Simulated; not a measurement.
# Magnetic starts on TiS2 in the CdI2 structure

Several magnetic starts are tried on TiS2 in the CdI2 structure.

Method: LDA with U = 2.4 eV on Ti d, ortho-atomic projectors; plane waves, U on orthogonalised atomic orbitals unless named otherwise, collinear spin, no spin–orbit coupling.

**1. Starting point**

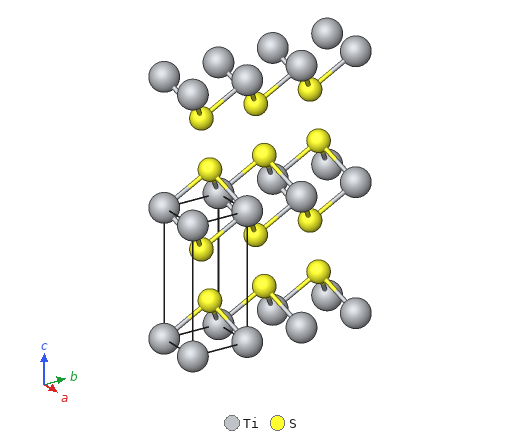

The starting structure, seen slightly off an axis (titanium light grey, sulfur yellow). 1×3×2 cells are drawn. Bonds to atoms that aren't drawn are left out. Some periodic images of atoms are drawn too.

This cell was built for the study (CdI2 prototype, lattice guessed from radii), not taken from an experiment; the compound need not form in this structure.

The cell was relaxed beforehand under PBEsol with U = 3 eV on Ti d, ortho-atomic projectors, D3(BJ) dispersion, from parallel moments.

**2. Probe run**

One run in the crystal's own cell, under LDA with U = 2.4 eV on Ti d, ortho-atomic projectors, shows which elements keep a moment. Transition or f elements with 0.3 μB or more enter the spin model; moments induced on other atoms do not.

Input file input.yaml:

```yaml
crystal:
  lattice:
    - [3.372585477, 2.7872e-05, 0.0]
    - [-1.686316877, 2.920730764, 0.0]
    - [0.0, 0.0, 5.374326708]
  atoms:
    - { symbol: Ti, position: [0.0, 0.0, 0.0], spin: 1.0 }
    - { symbol: S, position: [0.333333333, 0.666666667, 0.263082935] }
    - { symbol: S, position: [0.666666667, 0.333333333, 0.736917065] }
magnetization:
  spin_polarized: true
kpoints:
  mp_grid: { grid: [9, 9, 5] }
hamiltonian:
  xc: lda
  hubbard:
    sites: [{ species: Ti, l: d, u_eff: 2.4 }]
    projectors: ortho-atomic
scf:
  occupations: { method: fermi_dirac, width: 0.05 }
output:
  eigenvalues: true
```

Command:

```console
$ dft run input.yaml --threads 4 --pin off --max-ram 8192MiB --backend cpu --events-out ev --progress --plain --runs-dir out
```

Numbers of over 12 decimals in the logs are rounded to 6 here.

The program printed:

```text
Engine: dft, aarch64-unknown-linux-gnu
Pseudopotentials: kind: paw
Pseudopotential: Ti, paw, valence charge 12, recommended cutoff 420 eV (normal), Ti.paw
Pseudopotential: S, paw, valence charge 6, recommended cutoff 420 eV (normal), S.paw
Functional definition: SPW92
  exchange = slater_x
  correlation = pw_c
Crystal: 3 atoms, lattice volume = 52.940 Å³
Basis set: ecut = 420 eV, 1085 PW (Γ)
Bands: 17, of which v1, the nominal top of the filled ones, is band 12 counted from 1 (11 counted from 0)
Symmetry: 12 space group operations
Space group: P-3m1 (ITA 164), of the structure as read, at distance tolerance 3.8e-5 Å
Magnetic group: BNS 164.85 (UNI 1315), of the structure as read, at distance tolerance 3.8e-5 Å
k-points: 50 of 405
Non-local potential: Ti, projectors of the file, l = 0: 3, l = 1: 2, l = 2: 3, l = 3: 1
Non-local potential: S, projectors of the file, l = 0: 2, l = 1: 2, l = 2: 2
PAW form: soft (Blöchl's): semilocal exchange-correlation on the pseudo side does not see the compensation charge
PAW frozen core: Ti, regenerated for the run's functional, and the local potential with it (the file was generated under x = pbe(κ = 0.804, μ = 0.219515), c = pbe(β = 0.066725))
PAW frozen core: S, regenerated for the run's functional, and the local potential with it (the file was generated under x = pbe(κ = 0.804, μ = 0.219515), c = pbe(β = 0.066725))
PAW one-centre angular grid: Ti, 590 points (default); XC on 64 Gauss nodes
PAW one-centre angular grid: S, 110 points (default); XC on 64 Gauss nodes
Initial density: superposition of atomic densities (chi_scale 0.1, normalization cell, long waves kept (reshape's long-wave potential 0.02 eV rms))
Starting moments: Σ|m| = 1 μB on 1 of 3 sites
Initial wavefunctions: pseudopotential atomic-orbital guess
Functional: x = slater, c = lda
SCF iter   1: F=—  HF=-4191.634652 eV  |F-HF|=—  |Δ(HF+E_count)|=         —  Δρ=5.22e-2 (↑5.22e-2 ↓2.84e-2)  dr2=2.50e0  dr2_m=4.32e-1  M=0.034 μB ∫|m|=0.489 μB  β_m=0.30  ethr=3.10e-3  ⟨swp⟩=5.2  Hψ=9018  notcnv=0
preconditioner: auto → none  [insulator: Δε(μ)=0.153 eV  Ē_g=8.100 eV  σ=0.050 eV  W_gap=0.50  n_scr=10 (ndim 8)  ℏωp=20.4 eV  f_vac=0.000  D(μ)=0.32/eV (n_scr^D=0)  ε∞_Penn≈7.4]
SCF iter   2: F=—  HF=-4191.051121 eV  |F-HF|=—  |Δ(HF+E_count)|=   5.84e-1  Δρ=2.31e-2 (↑2.28e-2 ↓2.31e-2)  dr2=3.17e-1  dr2_m=1.90e-1  M=0.068 μB ∫|m|=0.513 μB  β_m=0.30  ethr=3.10e-3  ⟨swp⟩=2.8  Hψ=4049  notcnv=0  defer=28
preconditioner: auto → Kerker (q_TF=auto, 2.391 Å⁻¹)  [metal: Δε(μ)=0.053 eV  Ē_g=7.612 eV  σ=0.050 eV  W_gap=0.25  n_scr=10 (ndim 8)  ℏωp=20.4 eV  f_vac=0.000  D(μ)=0.60/eV (n_scr^D=2)]
[...]
SCF iter  14: F=—  HF=-4191.184868 eV  |F-HF|=—  |Δ(HF+E_count)|=   2.99e-7  Δρ=1.25e-5 (↑5.97e-6 ↓1.25e-5)  dr2=2.26e-7  dr2_m=9.75e-9  M=0.000 μB ∫|m|=0.000 μB  β_m=0.90  ethr=3.36e-8  ⟨swp⟩=1.6  Hψ=2070  notcnv=0  defer=25
iter 15 did not close the SCF: its close was put off for a magnetic moment that had not settled (scf_convergence_deferred on its scf_iter line)
SCF iter  15: F=-4191.184868 eV  HF=-4191.184868 eV  |F-HF|=2.19e-9  |Δ(HF+E_count)|=   5.24e-9  Δρ=1.21e-6 (↑1.21e-6 ↓1.09e-6)  dr2=2.84e-9  dr2_m=1.12e-10  M=0.000 μB ∫|m|=0.000 μB  β_m=0.95  ethr=4.17e-10  ⟨swp⟩=4.3  Hψ=5377  notcnv=0
SCF iter  16: F=-4191.184868 eV  HF=-4191.184868 eV  |F-HF|=3.64e-12  |Δ(HF+E_count)|=  1.00e-11  Δρ=1.87e-7 (↑1.77e-7 ↓1.87e-7)  dr2=4.29e-11  dr2_m=3.62e-12  M=0.000 μB ∫|m|=0.000 μB  ethr=1.18e-11  ⟨swp⟩=1.0  Hψ=4885  notcnv=0
SCF 1 converged in 16 iterations: F = -4191.184868 eV  dr2 = 4.29e-11
[...]
WARN: the starting moments were not kept: the SCF closed with an absolute magnetisation of 2.9e-6 μB, where they sum to 1 μB in size (1 site). That is at most 0.1 of that sum. Measured as dr2_m measures the in/out step, that magnetisation stands 1.8e-12 eV from none, at or under the dr2_threshold of 1.0e-7 eV: it is no larger than a step whose dr2_m would equal this threshold. The system may hold no moment; this SCF  [...]
SCF converged after 16 iterations
Magnetization: 0.0000 μB (12.0000 up, 12.0000 down)
Absolute magnetization: 0.0000 μB (∫|ρ↑−ρ↓|, with the PAW one-centre terms)
Spin contamination: 0.0000 ħ² per cell (⟨S²⟩ above its minimum at these occupations)
Per-site moments (μB) at R_I (Å): [(1.108150430377988e-6, 0.992621), (-2.2272716537620208e-7, 0.992621), (-2.2272716535914985e-7, 0.992621)]
Free energy (F): -4191.184868 eV
Harris-Foulkes:  -4191.184868 eV  (|F-HF|=3.64e-12)
Internal energy: -4191.180801 eV  (E = F + TS)
E sigma→0 (E₀):  -4191.182834 eV
Entropy (-TS):   -0.004066 eV (-1.355 meV/atom)
Fermi energy:    9.011097 eV
--- Per-component energies (eV) ---
  E_band       = -192.749035
  E_kinetic    = 487.391108
  E_local      = -1422.600629  (includes V_loc(G=0)·N_el)
  E_nonlocal   = 68.193561
  E_hartree    = 576.143352
  E_xc         = -290.884748
  E_vxc        = -299.291811  (∫ρ·V_xc dr)
  E_hubbard    = 2.230852  (on-site DFT+U / exact-exchange correction)
  E_vhub       = 1.236290  (the Hubbard potential's part of the band-sum identity)
  E_paw        = -2134.921551  (= ΣΔE_a)
  E_vpaw       = -179.964293  (= ΣTr[D̂ρ^β])
  E_aug_tail   = 0.000117  (compensation charges beyond the density's cutoff)
  E_ewald      = -1477.365209
  E_core_change = 0.632345  (= ΣΔE_core)
  E_smearing   = -0.004066  (= −TS)
  E_closure    = 0.000000  (closes the sum)
  Σ components = -4191.184868   (vs F -4191.184868, Δ=0.00e0)
--- Band table (eV; the first three rows and the last of 100) ---
  k-point 0 ↑: bands = [... 8 lower, 5.9336, 8.9753, 8.9753, 9.2530, 9.5303, 9.5303, 9.9492, 12.1640, ... 1 higher]
  k-point 1 ↑: bands = [... 8 lower, 5.9611, 8.1987, 8.8519, 8.8519, 9.5235, 9.5235, 10.3838, 12.3489, ... 1 higher]
  k-point 2 ↑: bands = [... 8 lower, 6.0081, 6.5829, 8.6715, 8.6715, 9.5049, 9.5049, 10.6062, 12.6502, ... 1 higher]
  k-point 49 ↓: bands = [... 8 lower, 4.7791, 5.5867, 6.5947, 6.5947, 10.2954, 10.4967, 10.4967, 12.5166, ... 1 higher]
Occupation matrices written to <dir>
```

Run time: 1.8 s. Hardware: 4 threads of Arm Neoverse V2, shared host; peak memory 0.38 GiB.

In the SCF lines HF is the Harris–Foulkes energy and dr2 the Hartree energy of the density residual, in eV; the loop may stop once dr2 is under the threshold and the program's other checks hold. Hψ counts applications of the Hamiltonian.

No atom keeps a moment above 0.05 μB.

The run ends non-magnetic; no element reaches 0.3 μB.

**3. Parallel start**

The parallel start is run again with a narrower occupation width, which is kinder to small moments.

input.yaml: that of step 2 with these lines changed.

```diff
@@ -19,3 +19,3 @@
 scf:
-  occupations: { method: fermi_dirac, width: 0.05 }
+  occupations: { method: fermi_dirac, width: 0.04 }
 output:
```

The program printed:

```text
[...]
Crystal: 3 atoms, lattice volume = 52.940 Å³
Basis set: ecut = 420 eV, 1085 PW (Γ)
Bands: 17, of which v1, the nominal top of the filled ones, is band 12 counted from 1 (11 counted from 0)
Symmetry: 12 space group operations
[...]
k-points: 50 of 405
[...]
Starting moments: Σ|m| = 1 μB on 1 of 3 sites
[...]
SCF iter   1: F=—  HF=-4191.634155 eV  |F-HF|=—  |Δ(HF+E_count)|=         —  Δρ=5.22e-2 (↑5.22e-2 ↓2.84e-2)  dr2=2.50e0  dr2_m=4.32e-1  M=0.033 μB ∫|m|=0.489 μB  β_m=0.30  ethr=3.10e-3  ⟨swp⟩=5.3  Hψ=9055  notcnv=0
[...]
SCF iter  17: F=-4191.184132 eV  HF=-4191.184132 eV  |F-HF|=2.73e-12  |Δ(HF+E_count)|=  3.52e-10  Δρ=1.03e-7 (↑1.00e-7 ↓1.03e-7)  dr2=2.17e-11  dr2_m=8.70e-13  M=0.000 μB ∫|m|=0.000 μB  ethr=1.20e-11  ⟨swp⟩=1.0  Hψ=4681  notcnv=0
SCF 1 converged in 17 iterations: F = -4191.184132 eV  dr2 = 2.17e-11
[...]
SCF converged after 17 iterations
Magnetization: 0.0000 μB (12.0000 up, 12.0000 down)
Absolute magnetization: 0.0000 μB (∫|ρ↑−ρ↓|, with the PAW one-centre terms)
[...]
Per-site moments (μB) at R_I (Å): [(6.111568522552618e-7, 0.992621), (-1.4959042672420546e-7, 0.992621), (-1.495904266828049e-7, 0.992621)]
Free energy (F): -4191.184132 eV
[...]
Internal energy: -4191.181512 eV  (E = F + TS)
E sigma→0 (E₀):  -4191.182822 eV
Entropy (-TS):   -0.002621 eV (-0.874 meV/atom)
Fermi energy:    9.018502 eV
[...]
--- Band table (eV; the first three rows and the last of 100) ---
  k-point 0 ↑: bands = [... 8 lower, 5.9335, 8.9755, 8.9755, 9.2529, 9.5300, 9.5300, 9.9489, 12.1638, ... 1 higher]
  k-point 1 ↑: bands = [... 8 lower, 5.9611, 8.1986, 8.8522, 8.8522, 9.5232, 9.5232, 10.3835, 12.3487, ... 1 higher]
  k-point 2 ↑: bands = [... 8 lower, 6.0081, 6.5829, 8.6717, 8.6717, 9.5046, 9.5046, 10.6059, 12.6500, ... 1 higher]
  k-point 49 ↓: bands = [... 8 lower, 4.7792, 5.5869, 6.5945, 6.5945, 10.2951, 10.4964, 10.4964, 12.5163, ... 1 higher]
Occupation matrices written to <dir>
```

The job ended after 1.9 s (4 threads; peak memory 0.38 GiB).

No atom keeps a moment above 0.05 μB.

The run ends non-magnetic.

**4. Compensated q=(0,1/2,0) +− start**

Some crystals lose a parallel moment but keep an opposed one, so this pattern is tried.

input.yaml, the sections that differ from step 3:

```yaml
crystal:
  lattice:
    - [3.372585477, 2.7872e-05, 0.0]
    - [-3.372633754, 5.841461528, 0.0]
    - [0.0, 0.0, 5.374326708]
  atoms:
    - { symbol: Ti, position: [0.0, 0.0, 0.0], spin: 1.0 }
    - { symbol: Ti, position: [0.0, 0.5, 0.0], spin: -1.0 }
    - { symbol: S, position: [0.333333333, 0.3333333335, 0.263082935] }
    - { symbol: S, position: [0.333333333, 0.8333333335, 0.263082935] }
    - { symbol: S, position: [0.666666667, 0.1666666665, 0.736917065] }
    - { symbol: S, position: [0.666666667, 0.6666666665, 0.736917065] }
kpoints:
  mp_grid: { grid: [10, 5, 5] }
output:
  eigenvalues: true
  write_density: true
  write_potential: true
  elf: true
  volumetric_format: npy
# magnetization, hamiltonian, scf: as in step 3
```

The program printed:

```text
[...]
Crystal: 6 atoms, lattice volume = 105.879 Å³
Basis set: ecut = 420 eV, 2113 PW (Γ)
Bands: 31, of which v1, the nominal top of the filled ones, is band 24 counted from 1 (23 counted from 0)
Symmetry: 4 space group operations
[...]
k-points: 78 of 250
[...]
Starting moments: Σ|m| = 2 μB on 2 of 6 sites
[...]
k-point 0 ↑: bands = [... 20 lower, 7.0279, 8.9751, 8.9751, 9.2091, 9.2531, 9.5298, 9.5298, 9.9498, ... 3 higher]
  k-point 1 ↑: bands = [... 20 lower, 7.2610, 8.1989, 8.8518, 8.8518, 9.1695, 9.5230, 9.5230, 10.3843, ... 3 higher]
  k-point 2 ↑: bands = [... 20 lower, 7.5820, 7.6416, 8.6713, 8.6713, 8.9967, 9.5044, 9.5044, 10.5914, ... 3 higher]
  k-point 77 ↓: bands = [... 20 lower, 6.2342, 6.2342, 6.7533, 6.7533, 10.1175, 10.1175, 10.4649, 10.4649, ... 3 higher]
Occupation matrices written to <dir>
[key lines of the parts left out:]
SCF converged after 16 iterations
Magnetization: 0.0000 μB (24.0000 up, 24.0000 down)
Free energy (F): -8382.371348 eV
Fermi energy:    9.013220 eV
```

It took 14 s on 4 threads; peak memory 0.89 GiB.

No atom keeps a moment above 0.05 μB.

The run ends non-magnetic.

**5. Compensated q=(0,0,1/2) +− start**

Some crystals lose a parallel moment but keep an opposed one, so this pattern is tried.

This run holds the same structure in another cell (b 6.745 → 3.373 Å, c 5.374 → 10.749 Å).

input.yaml, the sections that differ from step 4:

```yaml
crystal:
  lattice:
    - [3.372585477, 2.7872e-05, 0.0]
    - [-1.686316877, 2.920730764, 0.0]
    - [0.0, 0.0, 10.748653416]
  atoms:
    - { symbol: Ti, position: [0.0, 0.0, 0.0], spin: 1.0 }
    - { symbol: Ti, position: [0.0, 0.0, 0.5], spin: -1.0 }
    - { symbol: S, position: [0.333333333, 0.666666667, 0.1315414675] }
    - { symbol: S, position: [0.333333333, 0.666666667, 0.6315414675] }
    - { symbol: S, position: [0.666666667, 0.333333333, 0.3684585325] }
    - { symbol: S, position: [0.666666667, 0.333333333, 0.8684585325] }
kpoints:
  mp_grid: { grid: [9, 9, 3] }
output:
  eigenvalues: true
# magnetization, hamiltonian, scf: as in step 4
```

The program printed:

```text
[...]
Crystal: 6 atoms, lattice volume = 105.879 Å³
Basis set: ecut = 420 eV, 2123 PW (Γ)
Bands: 31, of which v1, the nominal top of the filled ones, is band 24 counted from 1 (23 counted from 0)
Symmetry: 12 space group operations
[...]
k-points: 31 of 243
[...]
Starting moments: Σ|m| = 2 μB on 2 of 6 sites
[...]
k-point 0 ↑: bands = [... 20 lower, 8.6429, 8.9759, 8.9759, 9.2544, 9.4997, 9.4997, 9.5287, 9.5287, ... 3 higher]
  k-point 1 ↑: bands = [... 20 lower, 8.7203, 8.7203, 8.8855, 8.8855, 9.5091, 9.5091, 9.5243, 9.5243, ... 3 higher]
  k-point 2 ↑: bands = [... 20 lower, 7.8642, 8.1888, 8.3869, 9.0678, 9.6507, 9.6661, 9.9849, 10.0405, ... 3 higher]
  k-point 30 ↓: bands = [... 20 lower, 6.2260, 6.3286, 6.5137, 6.5137, 10.2727, 10.2890, 10.5429, 10.5429, ... 3 higher]
Occupation matrices written to <dir>
[key lines of the parts left out:]
SCF converged after 16 iterations
Magnetization: 0.0000 μB (24.0000 up, 24.0000 down)
Free energy (F): -8382.367363 eV
Fermi energy:    9.005768 eV
```

The job ended after 5.2 s (4 threads; peak memory 0.59 GiB; 20 s of CPU time).

No atom keeps a moment above 0.05 μB.

The run ends non-magnetic.

**6. Summary of results**

```json
{
  "start “parallel +”": "non-magnetic",
  "start “compensated q=(0,1/2,0) +−”": "non-magnetic",
  "start “compensated q=(0,0,1/2) +−”": "non-magnetic"
}
```

TiS2 in the CdI2 structure keeps no moment at this level from any start that finished. The cell was built from a prototype and relaxed; a distortion that needs a larger cell, or another structure that the compound may prefer, is not captured.

[Logs and program files are shortened in this print: banners, set-up blocks, solver, clock and traceback lines can be left out without a mark of their own.]

[Logs are printed without paths, hosts, clocks, repeated set-up lines and the standing remarks that a program may print on its own settings, such as how far it seeks lower states.]

[Hosts, paths, dates, database ids (printed as entryN), source tags and the programs' standing remarks are cut or masked in the printed files.]

[Where a cell is said to come from a database of computed structures, the database is the Materials Project.]
